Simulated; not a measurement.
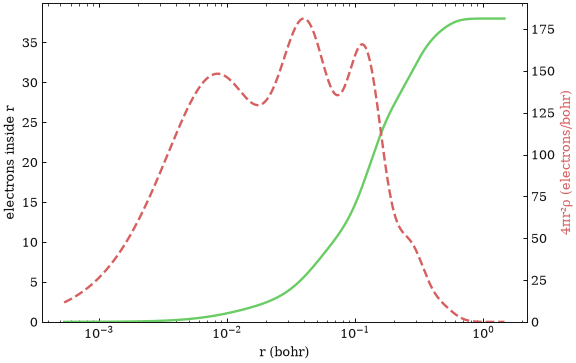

The plutonium ion Pu⁵⁶⁺; electrons: [Kr] 5s2. The calculation used the in-house radial solver at this level: Dirac Kohn-Sham, PBE, spin-unpolarised, spherical densities, point nucleus.

The plot shows the number of electrons inside radius r (solid) and the radial density 4πr²ρ (dashed).

What does the plot show?

The count levels off at 38 electrons. Half of them lie within 0.126 bohr, 90 % within 0.352 bohr and 99 % within 0.615 bohr. The radial density has minima at 0.0175 and 0.0732 bohr, where the count stands at 2.1 and 10.8; these part the shells that the density resolves.

The run behind this took 0.11 s on one thread (processor not recorded).
